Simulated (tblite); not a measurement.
**Run report: C₃H₅F₃O, single-point calculation**

- system: C₃H₅F₃O, SMILES COCC(F)(F)F
- method: IPEA1-xTB, R-SCC, GBe solvent (tblite 0.8.0)

The geometry: force field.

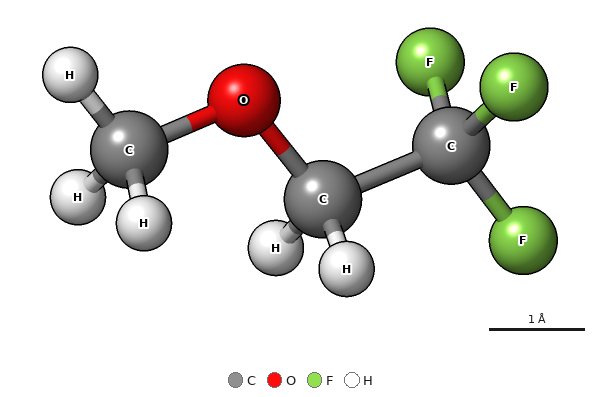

The structure as given in the input (ball-and-stick view, seen at a tilt).

### The input (xtb_job.py)
```python
import json
import numpy as np
from tblite.interface import Calculator
from tblite.interface import symbols_to_numbers

symbols = list(map(str, np.loadtxt("geom.xyz", skiprows=2, usecols=0, dtype=str, ndmin=1)))
numbers = np.array(symbols_to_numbers(symbols))
positions = np.loadtxt("geom.xyz", skiprows=2, usecols=(1, 2, 3), ndmin=2) / 0.5291772

calc = Calculator("IPEA1-xTB", numbers, positions, charge=0, uhf=0)
calc.add("gbe-solvation", 80, "p16")
wfn = calc.singlepoint()

print(f"E(total): {wfn.get('energy'):.8f} Eh")
eps = np.atleast_2d(wfn.get("orbital-energies")) * 27.211386
occ = np.atleast_2d(wfn.get("orbital-occupations"))
filled = occ.sum(axis=0) if eps.shape[0] == 1 else occ[0]
homo = np.nonzero(filled > 0.5)[0].max()
print("  MO   occupation   energy/eV")
for i in range(max(0, homo - 4), min(eps.shape[1], homo + 5)):
    print(f"{i + 1:4d} {filled[i]:10.4f} {eps[0, i]:12.4f}")
mu = wfn.get("dipole") * 2.541746
print(f"Dipole moment: {np.linalg.norm(mu):.4f} D, components " + " ".join(f"{c:.4f}" for c in mu))
q = wfn.get("charges")
print("Charges:", " ".join(f"{s}{i + 1}={c:+.4f}" for i, (s, c) in enumerate(zip(symbols, q))))
out = {k: np.asarray(wfn.get(k)).tolist() for k in ("energy", "gradient", "charges", "dipole", "orbital-energies", "orbital-occupations")}
out.update(symbols=symbols, positions=(positions * 0.529177210903).tolist())
json.dump(out, open("results.json", "w"))
```

### File geom.xyz
```
12

C     -0.506500    -1.866900     0.095400
O     -0.799200    -0.496600     0.168500
C      0.382700     0.292600    -0.079300
C      0.068300     1.833000    -0.025400
F      1.196800     2.551500    -0.271000
F     -0.847000     2.164500    -0.976400
F     -0.420100     2.169400     1.166400
H     -0.109600    -2.149000    -0.860000
H     -1.398600    -2.453800     0.279600
H      0.293600    -2.177000     0.874000
H      1.158400     0.115000     0.641900
H      0.799000     0.072200    -1.074400
```

Hardware: 1 thread of Intel Xeon (Granite Rapids), 16 GiB of memory available, shared host.

Command:
```bash
python xtb_job.py
```

### What the program printed
```
------------------------------------------------------------
  cycle        total energy    energy error   density error
------------------------------------------------------------
      1     -30.62580657736  -3.0802152E+01   4.5417760E-01
      2     -30.92548799327  -2.9968142E-01   2.7862538E-01
      3     -30.93640323977  -1.0915246E-02   1.7484290E-01
      4     -31.03019155944  -9.3788320E-02   4.4878355E-02
      5     -31.04625448903  -1.6062930E-02   6.4580564E-03
      6     -31.04640666252  -1.5217350E-04   2.5218965E-03
      7     -31.04643052422  -2.3861697E-05   5.3389047E-04
      8     -31.04643044733   7.6889222E-08   3.2971451E-04
      9     -31.04643099964  -5.5230336E-07   1.2775252E-04
     10     -31.04643115511  -1.5547079E-07   8.1707521E-06
------------------------------------------------------------

 total:                                   0.006 sec
E(total): -31.04643116 Eh
  MO   occupation   energy/eV
  18     2.0000     -15.5632
  19     2.0000     -14.9385
  20     2.0000     -14.0831
  21     2.0000     -13.8872
  22     2.0000     -12.2629
  23     0.0000      -7.2668
  24     0.0000      -5.8838
  25     0.0000      -2.8096
  26     0.0000       3.1963
Dipole moment: 4.3881 D, components 2.3007 -3.7210 -0.3417
Charges: C1=+0.0368 O2=-0.2539 C3=+0.0768 C4=+0.3372 F5=-0.1504 F6=-0.1619 F7=-0.1442 H8=+0.0451 H9=+0.0522 H10=+0.0383 H11=+0.0631 H12=+0.0609
```

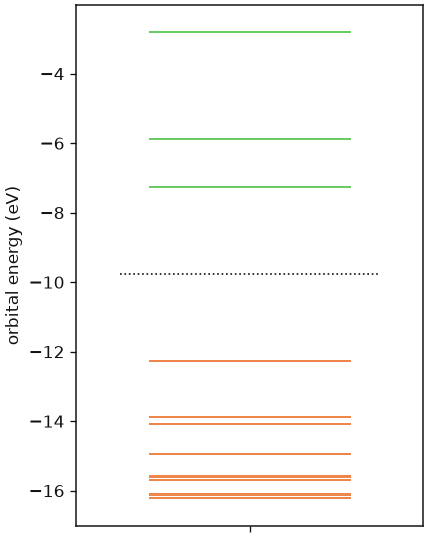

Orbital energies near the frontier; the dotted line parts filled from empty levels, and levels within 0.02 eV of each other stand side by side. Highest filled −12.26 eV, lowest empty −7.27 eV, 4.99 eV apart.

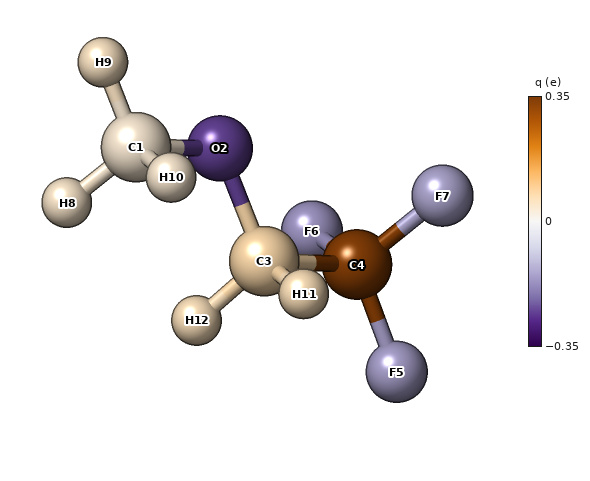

Mulliken charges, as the colour of each atom (ball-and-stick view, seen at a tilt; atoms are numbered from 1 in the order of the input). By element: C +0.04 to +0.34, O −0.25, F −0.16 to −0.14 and H +0.04 to +0.06 e.

### Summary

```tsv
quantity	value
outcome	converged
total energy	−31.046431 hartree
basis functions	45
largest force	2.645 eV/Å
HOMO	−12.26 eV
LUMO	−7.27 eV
dipole moment	4.39 D
peak memory	0.067 GiB
```

Settings chosen away from the usual ones: epsilon.

Run time: the tblite run behind this (12 atoms in its input) took 0.1 s (wall time) on one thread of Intel Xeon 6975P-C (Granite Rapids). The machine was shared with other jobs, which can slow a run.
